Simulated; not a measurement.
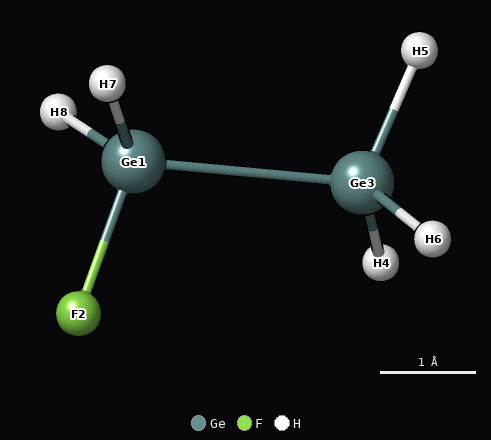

*The input geometry (ball-and-stick view, seen at a tilt; atoms are numbered from 1 in the order of the input). Sticks mark near contacts.*

Bond lengths as drawn: F–Ge 1.73 Å, Ge–Ge 2.45 Å and Ge–H 1.52 to 1.54 Å.

Ge₂H₅F: molecular dynamics

The run: molecular dynamics of Ge₂H₅F. Method and program: RHF/def2-SVP.

One setting was made poor on purpose. It belongs to a series of runs on one base structure; here: an input spoilt on purpose.

Input file
```yaml
crystal:
  periodic: [false, false, false]
  atoms:
    - { symbol: Ge, position_ang: [-0.031562, 0.018435, -0.063614] }
    - { symbol: F, position_ang: [0.00456, -0.389044, 1.618235] }
    - { symbol: Ge, position_ang: [2.305907, 0.005174, -0.807589] }
    - { symbol: H, position_ang: [2.837941, -1.421584, -0.668926] }
    - { symbol: H, position_ang: [2.367683, 0.385104, -2.298099] }
    - { symbol: H, position_ang: [3.169288, 1.019887, -0.040822] }
    - { symbol: H, position_ang: [-0.629561, 1.417792, -0.161577] }
    - { symbol: H, position_ang: [-0.914657, -1.023645, -0.749466] }
basis:
  gaussian: { orbitals: def2-SVP }
hamiltonian:
  xc: hf
md:
  timestep: 4.0
  n_steps: 25
  ensemble: nve
  temperature: 200.0
  initial_velocities: maxwell_boltzmann
  seed: 692454
  temperature_schedule: [{ n_steps: 10, end_temperature: 100.0 }]
```

Run as:
```bash
dft run input.yaml --threads 1 --pin off --max-ram 2048MiB --backend cpu --events-out ev --progress --plain --runs-dir out
```

Output
```
Error: invalid value for `md.temperature_schedule`: only applies to ensemble: nvt_langevin, nvt_nose_hoover or npt_langevin, whose set-point it moves — drop it or switch ensemble
```

Outcome

```csv
quantity,value
outcome,refused by the program
hardware,"1 thread of Arm Neoverse V1, 24 GiB of memory available, shared host"
```

What went wrong

The program refused the input: “invalid value for `md.temperature_schedule`: only applies to ensemble: nvt_langevin, nvt_nose_hoover or npt_langevin, whose set-point it moves — drop it or switch ensemble” A deliberately poor setting: bad input.

Time and hardware: the run behind this (8 atoms in its input) lasted 0.03 s of wall time on one thread of Arm Neoverse V1. The machine was shared with other jobs. The program was a development build.
